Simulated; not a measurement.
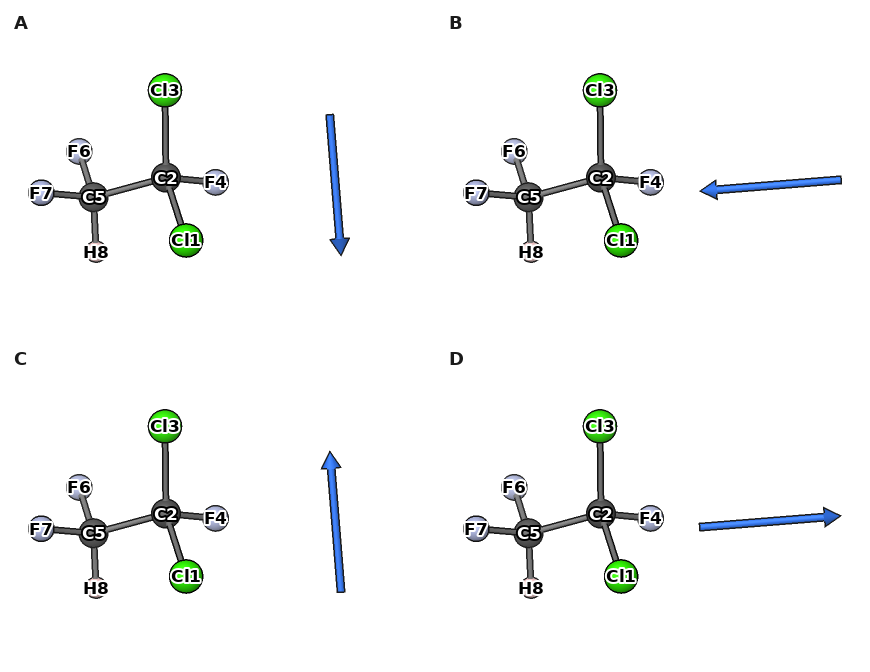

The same molecule four times, each with an arrow. The computed structure is the end point of a PBE0-D4/def2-TZVP optimisation. Properties computed with RKS PBE0-D4/def2-TZVP.

Which arrow points along the dipole moment, from the negative to the positive end?

A. The dipole moment is 1.13 D; it points from the side of Cl3 to the side of H8 (the outermost atoms at the two ends).

Run time: the PBE0-D4/def2-TZVP run behind this (8 atoms in its input) took 38 s on 8 threads (processor not recorded). The program was a development build.
